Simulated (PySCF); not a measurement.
CH14OSi5

```csv
atom,x (Å),y (Å),z (Å)
O,2.1782,-1.8802,0.4669
Si,2.5660,-0.3726,-0.0099
C,1.1081,0.4551,-0.9006
Si,-0.6160,0.2889,-0.0424
Si,-1.1082,-1.9969,0.0824
Si,-2.0977,1.4043,-1.4759
Si,-0.4580,1.2951,2.0622
H,1.9549,-2.5671,-0.1540
H,2.8484,0.2622,1.2702
H,3.7346,-0.4075,-0.8981
H,1.3373,1.5139,-1.0276
H,1.0287,0.0504,-1.9125
H,-0.4887,-2.7883,-0.9947
H,-2.5501,-2.2361,-0.0506
H,-0.7046,-2.6437,1.3322
H,-3.4642,1.3836,-0.9474
H,-1.7697,2.8171,-1.6941
H,-2.1751,0.8126,-2.8165
H,-1.7963,1.5700,2.5993
H,0.2418,2.5846,2.0462
H,0.2214,0.4715,3.0645
```

Geometry: GFN2-xTB.

The calculation used PySCF 2.14.0, PBE0/pcSseg-1, SCF density, gas phase, non-relativistic.

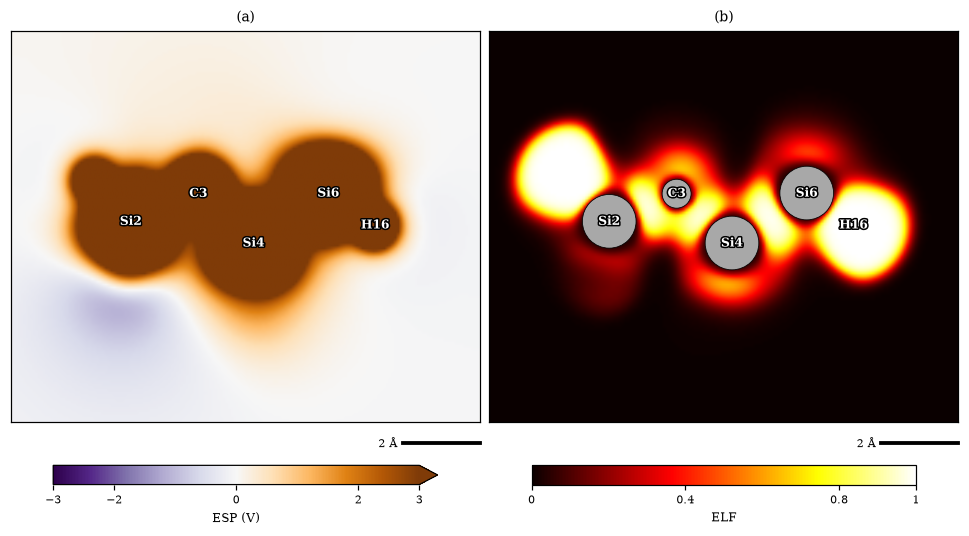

Figure 1. (a) electrostatic potential; (b) electron localisation function on the plane of atoms Si2, C3 and Si4. Grey discs cover the atomic cores in the ELF map.

> Interpret the plot.

The section cuts through Si, C and H sites.
C–Si (1.90 Å): the ELF peaks at about 0.95 between the atoms; localised, covalent bonding.
Si–Si (2.34 Å): the ELF peaks at about 1 between the atoms; a covalent bond.
Si–H (1.47 Å): the ELF climbs to about 1 towards the hydrogen, as it does in any bond to H.
In this plane, outside the dense part of the molecule, the potential is most negative (−1.1 V) near O1, which lies off the plane.

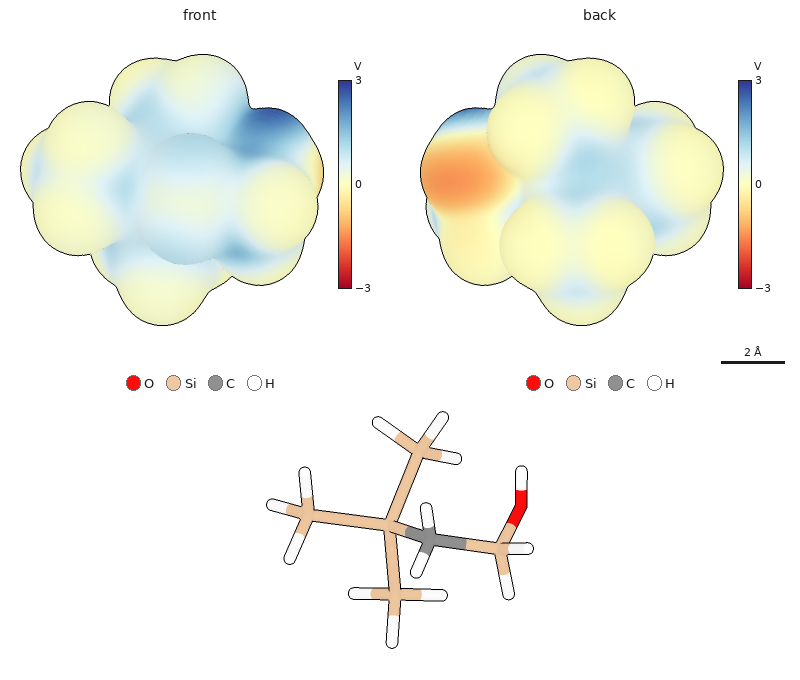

Figure 2. The molecular electrostatic potential painted on the density surface at 0.002 e/bohr³, seen from the front and from behind; red is negative and blue positive. The bare structure is drawn below in the same view.

> Describe the electrostatic potential map.

The most negative region (about −1.4 V, or −32 kcal/mol for a unit charge) lies over O1, the most positive (about +2.5 V, or +58 kcal/mol for a unit charge) over H8. O1 is a likely acceptor of a hydrogen bond.

> What dipole moment does the calculation give?

Its dipole moment is 1.64 D.

Time and hardware: the PBE0/pcSseg-1 NMR shielding run behind this (21 atoms in its input) took 2.7 min of wall time on one thread of Intel Xeon at 2.5 GHz, with a peak memory of 1.1 GiB. The host was shared with other jobs.
